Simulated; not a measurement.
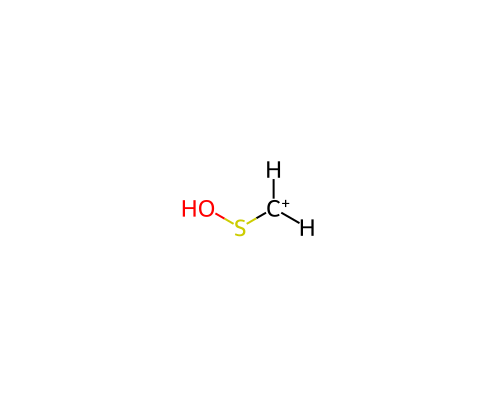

Structural formula above. State: charge +1, singlet. The geometry was computed by an optimisation with PBE0-D4/def2-TZVP. No frequency run is at hand to confirm it as a minimum.

What does the molecule look like in three dimensions?

It has 6 atoms: 1 carbon, 3 hydrogen, 1 oxygen and 1 sulfur (CH₃OS⁺). As SMILES it reads `[CH2+]SO`. It has no ring. This geometry has Cs symmetry. All atoms lie on one plane. Coordination: 1 C trigonal planar; 1 S bent; 1 O bent.

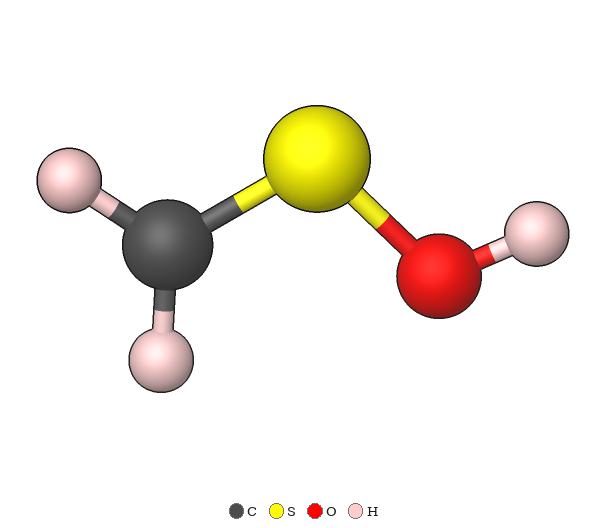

Timing: the PBE0-D4/def2-TZVP relaxation behind this (6 atoms in its input) took 11 s of wall time on 2 threads of AMD EPYC 7B13. The host was shared, so the time is rough. The program was a development build.
